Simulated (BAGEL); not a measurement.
# C4H8O2 (1,4-dioxane): HF/6-31G(d) (density fitting with cc-pvqz-jkfit, spherical functions)

Aim: the vertical ionisation energy of C4H8O2 (1,4-dioxane) at HF/6-31G* (density fitting with cc-pvqz-jkfit, spherical functions), from 2 runs. 

The results are computed with BAGEL 1.2.2.

## 1. The structure to begin with

The species is C4H8O2 (14 atoms), meant as a singlet with charge 0. SMILES: `C1COCCO1`. The shape is that of a PBE0-D4/def2-TZVP optimisation. The six-membered ring is boat-like, not the chair, which as a rule lies lower.

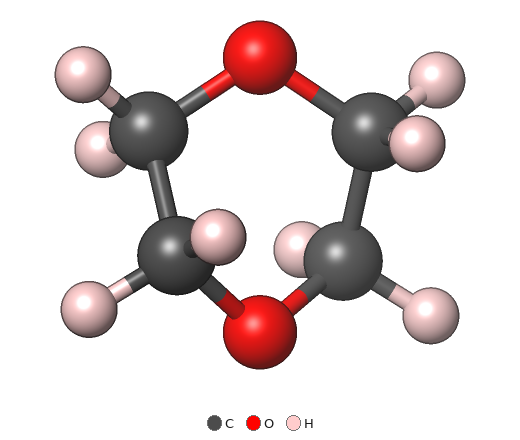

The structure, seen from a chosen angle (carbon dark grey, oxygen red, hydrogen pink).

## 2. A single-point energy at HF/6-31G(d) (density fitting with cc-pvqz-jkfit, spherical functions)

Input file input.json:

```json
{ "bagel" : [

{
  "title" : "molecule",
  "basis" : "6-31gs.json",
  "df_basis" : "cc-pvqz-jkfit",
  "angstrom" : true,
  "geometry" : [
    { "atom" : "C", "xyz" : [   -0.755110,    0.429840,    1.042560 ] },
    { "atom" : "C", "xyz" : [    0.745370,    0.276440,    1.099920 ] },
    { "atom" : "O", "xyz" : [    1.198590,   -0.767220,    0.258360 ] },
    { "atom" : "C", "xyz" : [    0.360900,   -0.984650,   -0.861440 ] },
    { "atom" : "C", "xyz" : [   -0.351150,    0.278370,   -1.281020 ] },
    { "atom" : "O", "xyz" : [   -1.198450,    0.767440,   -0.258360 ] },
    { "atom" : "H", "xyz" : [   -1.233510,   -0.501870,    1.375790 ] },
    { "atom" : "H", "xyz" : [   -1.077050,    1.229830,    1.714480 ] },
    { "atom" : "H", "xyz" : [    1.223490,    1.225060,    0.817880 ] },
    { "atom" : "H", "xyz" : [    1.059510,    0.033660,    2.118500 ] },
    { "atom" : "H", "xyz" : [    0.993260,   -1.347710,   -1.675930 ] },
    { "atom" : "H", "xyz" : [   -0.377950,   -1.766340,   -0.635500 ] },
    { "atom" : "H", "xyz" : [    0.387970,    1.043080,   -1.558370 ] },
    { "atom" : "H", "xyz" : [   -0.975870,    0.084070,   -2.156860 ] }
  ]
},
{ "title" : "hf" },
{ "title" : "print", "file" : "orbitals.molden", "orbitals" : true }

]}
```

The basis set 6-31G* is read from a file made from the Basis Set Exchange's data (not shown).

Started as:

```sh
BAGEL_NUM_THREADS=1 BAGEL input.json > input.out
```

The program printed:

```text
* using 1 threads per process

  ===============================================================
  ===============================================================

  *** Geometry ***

  { "atom" : "C", "xyz" : [     -1.426951,      0.812280,      1.970153 ] },
  { "atom" : "C", "xyz" : [      1.408545,      0.522396,      2.078548 ] },
  { "atom" : "O", "xyz" : [      2.265007,     -1.449836,      0.488230 ] },
  { "atom" : "C", "xyz" : [      0.682002,     -1.860719,     -1.627886 ] },
  { "atom" : "C", "xyz" : [     -0.663577,      0.526043,     -2.420777 ] },
  { "atom" : "O", "xyz" : [     -2.264742,      1.450251,     -0.488230 ] },
  { "atom" : "H", "xyz" : [     -2.330996,     -0.948397,      2.599866 ] },
  { "atom" : "H", "xyz" : [     -2.035330,      2.324042,      3.239898 ] },
  { "atom" : "H", "xyz" : [      2.312061,      2.315028,      1.545569 ] },
  { "atom" : "H", "xyz" : [      2.002184,      0.063608,      4.003385 ] },
  { "atom" : "H", "xyz" : [      1.876989,     -2.546803,     -3.167049 ] },
  { "atom" : "H", "xyz" : [     -0.714222,     -3.337899,     -1.200921 ] },
  { "atom" : "H", "xyz" : [      0.733157,      1.971136,     -2.944893 ] },
  { "atom" : "H", "xyz" : [     -1.844127,      0.158869,     -4.075875 ] },

  Number of auxiliary basis functions:     1044

  Since a DF basis is specified, we compute 2- and 3-index integrals:
    o Being stored without compression. Storage requirement is 0.084 GB

  Number of basis functions:      100
  Number of electrons      :       48

    * METHOD: MOLECULE                             1.63

  *** RHF ***

  === Nuclear Repulsion ===
   265.6810315094

      * DIIS with orbital gradients will be used.

  === RHF iteration (6-31gs.json) ===
      0       -305.58734246          0.01678175           0.33
      1       -305.74824767          0.00971257           0.33
      2       -305.80894233          0.00185029           0.34
      3       -305.81176481          0.00029932           0.34
      4       -305.81183044          0.00008068           0.33
      5       -305.81183625          0.00001702           0.33
      6       -305.81183670          0.00000432           0.34
      7       -305.81183672          0.00000115           0.34
      8       -305.81183673          0.00000043           0.33
      9       -305.81183673          0.00000011           0.33
     10       -305.81183673          0.00000003           0.34
     11       -305.81183673          0.00000001           0.34
     12       -305.81183673          0.00000000           0.34
    * SCF iteration converged.

    * Permanent dipole moment:
           (    0.000127,     0.000232,     0.000032) a.u.

    * METHOD: HF                                   4.97

    * METHOD: PRINT                                0.02

  ===============================================================
```

Run time: 6.9 s. Hardware: 1 thread of Arm Neoverse V1, shared host; peak memory 0.28 GiB.

## 3. The doublet cation

Input file job.json:

```json
{ "bagel": [

{
  "title": "molecule",
  "basis": "6-31gs.json",
  "df_basis": "cc-pvqz-jkfit",
  "angstrom": true,
  "geometry": [
    { "atom": "C", "xyz": [   -0.755110,    0.429840,    1.042560 ] },
    { "atom": "C", "xyz": [    0.745370,    0.276440,    1.099920 ] },
    { "atom": "O", "xyz": [    1.198590,   -0.767220,    0.258360 ] },
    { "atom": "C", "xyz": [    0.360900,   -0.984650,   -0.861440 ] },
    { "atom": "C", "xyz": [   -0.351150,    0.278370,   -1.281020 ] },
    { "atom": "O", "xyz": [   -1.198450,    0.767440,   -0.258360 ] },
    { "atom": "H", "xyz": [   -1.233510,   -0.501870,    1.375790 ] },
    { "atom": "H", "xyz": [   -1.077050,    1.229830,    1.714480 ] },
    { "atom": "H", "xyz": [    1.223490,    1.225060,    0.817880 ] },
    { "atom": "H", "xyz": [    1.059510,    0.033660,    2.118500 ] },
    { "atom": "H", "xyz": [    0.993260,   -1.347710,   -1.675930 ] },
    { "atom": "H", "xyz": [   -0.377950,   -1.766340,   -0.635500 ] },
    { "atom": "H", "xyz": [    0.387970,    1.043080,   -1.558370 ] },
    { "atom": "H", "xyz": [   -0.975870,    0.084070,   -2.156860 ] }
  ]
},
{ "title": "uhf", "charge": 1, "nopen": 1 },
{ "title": "print", "file": "orbitals.molden", "orbitals": true }

]}
```

The basis set 6-31G* is read from a file made from the Basis Set Exchange's data (not shown).

Started as:

```sh
BAGEL_NUM_THREADS=1 BAGEL job.json > job.out
```

The program printed:

```text
* using 1 threads per process

  ===============================================================
  ===============================================================

  *** Geometry ***

  { "atom" : "C", "xyz" : [     -1.426951,      0.812280,      1.970153 ] },
  { "atom" : "C", "xyz" : [      1.408545,      0.522396,      2.078548 ] },
  { "atom" : "O", "xyz" : [      2.265007,     -1.449836,      0.488230 ] },
  { "atom" : "C", "xyz" : [      0.682002,     -1.860719,     -1.627886 ] },
  { "atom" : "C", "xyz" : [     -0.663577,      0.526043,     -2.420777 ] },
  { "atom" : "O", "xyz" : [     -2.264742,      1.450251,     -0.488230 ] },
  { "atom" : "H", "xyz" : [     -2.330996,     -0.948397,      2.599866 ] },
  { "atom" : "H", "xyz" : [     -2.035330,      2.324042,      3.239898 ] },
  { "atom" : "H", "xyz" : [      2.312061,      2.315028,      1.545569 ] },
  { "atom" : "H", "xyz" : [      2.002184,      0.063608,      4.003385 ] },
  { "atom" : "H", "xyz" : [      1.876989,     -2.546803,     -3.167049 ] },
  { "atom" : "H", "xyz" : [     -0.714222,     -3.337899,     -1.200921 ] },
  { "atom" : "H", "xyz" : [      0.733157,      1.971136,     -2.944893 ] },
  { "atom" : "H", "xyz" : [     -1.844127,      0.158869,     -4.075875 ] },

  Number of auxiliary basis functions:     1044

  Since a DF basis is specified, we compute 2- and 3-index integrals:
    o Being stored without compression. Storage requirement is 0.084 GB

  Number of basis functions:      100
  Number of electrons      :       48

    * METHOD: MOLECULE                             1.63

  *** Open-shell HF ***

  === Nuclear Repulsion ===
   265.6810315094

      * DIIS with orbital gradients will be used.

  === UHF iteration (6-31gs.json) ===
      0       -305.23302886          0.03127368           0.66
      1       -305.37365079          0.02106014           0.67
      2       -305.40867157          0.01468029           0.65
      3       -305.44628500          0.00160621           0.66
      4       -305.44858237          0.00072849           0.66
      5       -305.44986112          0.00022670           0.67
      6       -305.44998645          0.00006121           0.68
      7       -305.44999655          0.00003185           0.67
      8       -305.44999898          0.00001413           0.68
      9       -305.44999972          0.00000561           0.67
     10       -305.44999977          0.00000308           0.67
     11       -305.44999980          0.00000423           0.65
     12       -305.44999981          0.00000517           0.67
     13       -305.44999979          0.00000277           0.65
     14       -305.44999979          0.00000114           0.66
     15       -305.44999979          0.00000074           0.66
     16       -305.44999979          0.00000056           0.67
     17       -305.44999979          0.00000025           0.67
     18       -305.44999979          0.00000008           0.66
     19       -305.44999979          0.00000006           0.67
     20       -305.44999979          0.00000005           0.67
     21       -305.44999979          0.00000004           0.67
     22       -305.44999979          0.00000003           0.65
     23       -305.44999979          0.00000002           0.66
     24       -305.44999979          0.00000002           0.66
     25       -305.44999979          0.00000001           0.66
     26       -305.44999979          0.00000001           0.67
     27       -305.44999979          0.00000001           0.67
     28       -305.44999979          0.00000001           0.66
     29       -305.44999979          0.00000001           0.66
     30       -305.44999979          0.00000001           0.66
    * SCF iteration converged.

    * S^2 (UHF) is 0.7740

    * Permanent dipole moment:
           (    0.000109,     0.000177,    -0.000083) a.u.

    * METHOD: UHF                                 21.20

    * METHOD: PRINT                                0.02

  ===============================================================
```

Run time: 23 s. Hardware: 1 thread of Arm Neoverse V1, shared host; peak memory 0.28 GiB.

## 4. Outcome

At HF/6-31G* (density fitting with cc-pvqz-jkfit, spherical functions):

| quantity | value |
| --- | --- |
| singlet C4H8O2: total energy | -305.81184 Eh |
| singlet C4H8O2: dipole moment | 0.00 D |
| singlet C4H8O2: HOMO energy | -10.95 eV |
| singlet C4H8O2: LUMO energy | 6.20 eV |
| singlet C4H8O2: HOMO–LUMO gap | 17.14 eV |
| doublet cation: total energy | -305.45000 Eh |
| doublet cation: ⟨S²⟩ | 0.774 |
| vertical ionisation energy (to the doublet cation) | 9.846 eV |

In words: The vertical ionisation energy comes to 9.85 eV (227 kcal/mol). The negative HOMO energy of the first species, 10.95 eV, lies 1.10 eV above that difference.
